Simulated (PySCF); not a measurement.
Run report: C3H9Si (charge +1), excited-state calculation

C3H9Si, charge +1, SMILES C[Si+](C)C, computed with TDDFT PBE0/def2-SVPD, vertical, gas phase, core orbitals frozen in the response (PySCF 2.14.0).

The geometry comes from this level: GFN2-xTB.

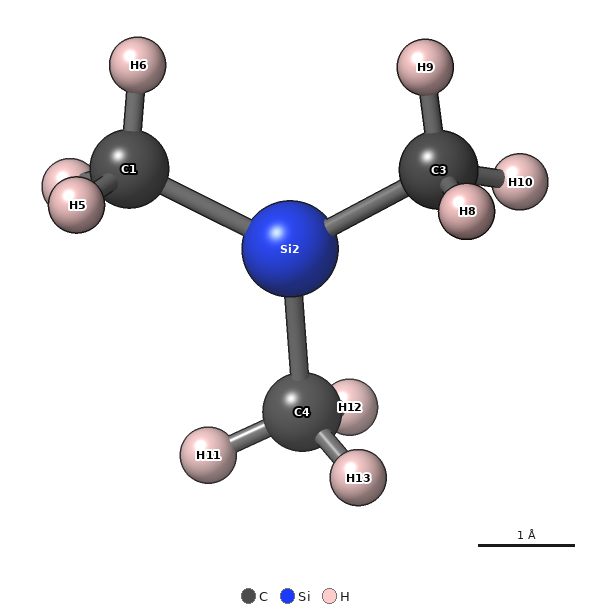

Fig. 1: The structure (ball-and-stick view, seen at a tilt; atoms are numbered from 1 in the order of the input). Bond lengths as drawn: C–H 1.09 Å and C–Si 1.88 Å.

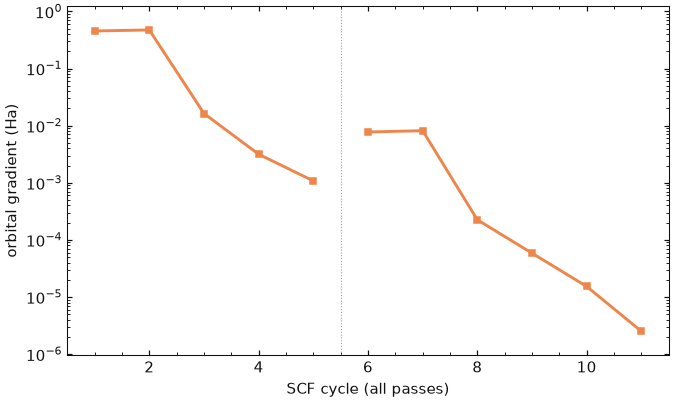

Fig. 2: Convergence of the self-consistent field: orbital gradient against the SCF cycle. The dotted line marks the change from a coarse to the final integration grid. The first 5 cycles use a coarse grid, the final grid takes over at cycle 6, and the field converges after 11 cycles in all.

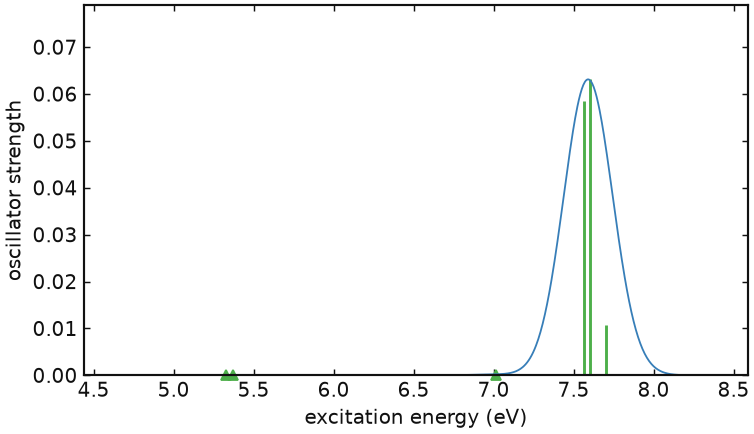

Fig. 3: Computed excitations as sticks (degenerate states added up, dark ones marked on the axis), with a Gaussian envelope of 0.35 eV full width at half maximum, scaled to the tallest. Of the 6 states the lowest lies at 5.33 eV (f = 0.000); the strongest line is at 7.60 eV, or 163 nm (f = 0.063).

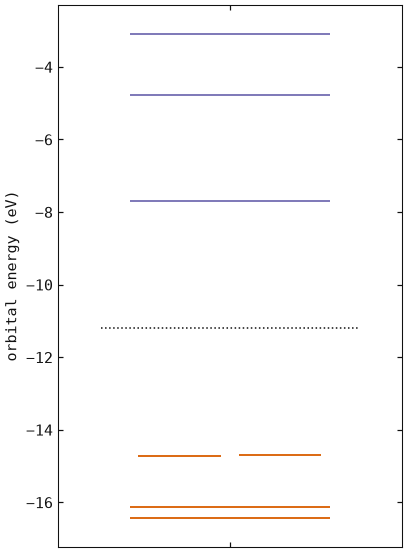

Fig. 4: Orbital energies near the frontier; the dotted line parts filled from empty levels, and levels within 0.02 eV of each other stand side by side. Highest filled −14.71 eV, lowest empty −7.70 eV, 7.01 eV apart.

The input and output of the run follow.

### Input
```
{"job": {"kind": "uv", "xc": "PBE0", "basis": "def2-SVPD", "nstates": 6, "ntriplets": 2}, "charge": 1, "multiplicity": 1}
C     -0.508477     1.816944    -0.005235
Si     0.006547     0.009730    -0.017251
C      1.820440    -0.477341     0.053496
C     -1.309959    -1.331281    -0.062559
H     -0.785997     2.135970     0.999552
H      0.291758     2.476514    -0.341544
H     -1.374753     1.992748    -0.643812
H      2.100275    -0.800181     1.056457
H      2.479170     0.348935    -0.214831
H      2.040580    -1.307762    -0.617979
H     -2.308752    -0.928313     0.108045
H     -1.325315    -1.840465    -1.026306
H     -1.129906    -2.095013     0.694239
```

The first line tells a small driver script what to run in PySCF; the rest is the geometry in Å.

Launch command:
```bash
OMP_NUM_THREADS=1 python <driver script> task.json out
```

### Log
```
coarse grid: 10464 points
cycle   1  E = -408.4170227085  dE =  2.376e-01  |g| = 4.546e-01  |ddm| = 4.044e+00
cycle   2  E = -408.4118453643  dE =  5.177e-03  |g| = 4.734e-01  |ddm| = 1.335e+00
cycle   3  E = -408.4754234353  dE = -6.358e-02  |g| = 1.631e-02  |ddm| = 6.723e-01
cycle   4  E = -408.4754950728  dE = -7.164e-05  |g| = 3.161e-03  |ddm| = 3.642e-02
cycle   5  E = -408.4754977803  dE = -2.708e-06  |g| = 1.078e-03  |ddm| = 7.240e-03
final grid: 93904 points
cycle   6  E = -408.5286121630  dE = -1.833e-05  |g| = 7.733e-03  |ddm| = 5.114e-02
cycle   7  E = -408.5286106085  dE =  1.555e-06  |g| = 8.163e-03  |ddm| = 1.667e-02
cycle   8  E = -408.5286276968  dE = -1.709e-05  |g| = 2.247e-04  |ddm| = 8.370e-03
cycle   9  E = -408.5286277126  dE = -1.583e-08  |g| = 5.852e-05  |ddm| = 4.798e-04
cycle  10  E = -408.5286277136  dE = -1.014e-09  |g| = 1.531e-05  |ddm| = 1.095e-04
cycle  11  E = -408.5286277137  dE = -6.548e-11  |g| = 2.510e-06  |ddm| = 1.984e-05
converged SCF energy = -408.5286277137

Static polarisability (au): isotropic 56.921, principal 44.824 62.604 63.336

Singlet excitations
state   eV       nm        f      main configurations
  1   5.3287    232.7   0.00001   H->L 0.94
  2   5.3717    230.8   0.00005   H-1->L 0.94
  3   7.0122    176.8   0.00035   H-2->L 1.00
  4   7.5633    163.9   0.05843   H-3->L 0.96
  5   7.6018    163.1   0.06312   H-4->L 0.86, H-5->L 0.10
  6   7.7012    161.0   0.01081   H-5->L 0.89, H-4->L 0.09

Triplet excitations (Tamm-Dancoff, eV): 4.8868 4.9018
```

### Summary

```tsv
quantity	value
outcome	converged
total energy	−408.528628 hartree
HOMO	−14.71 eV
LUMO	−7.70 eV
mean polarisability	56.92 a.u.
lowest singlet excitation	5.33 eV
hardware	1 CPU thread, shared host
wall time	9.2 s
peak memory	0.67 GiB
```

Hardware: one thread of Intel Xeon Platinum 8488C. The machine was shared with other jobs.
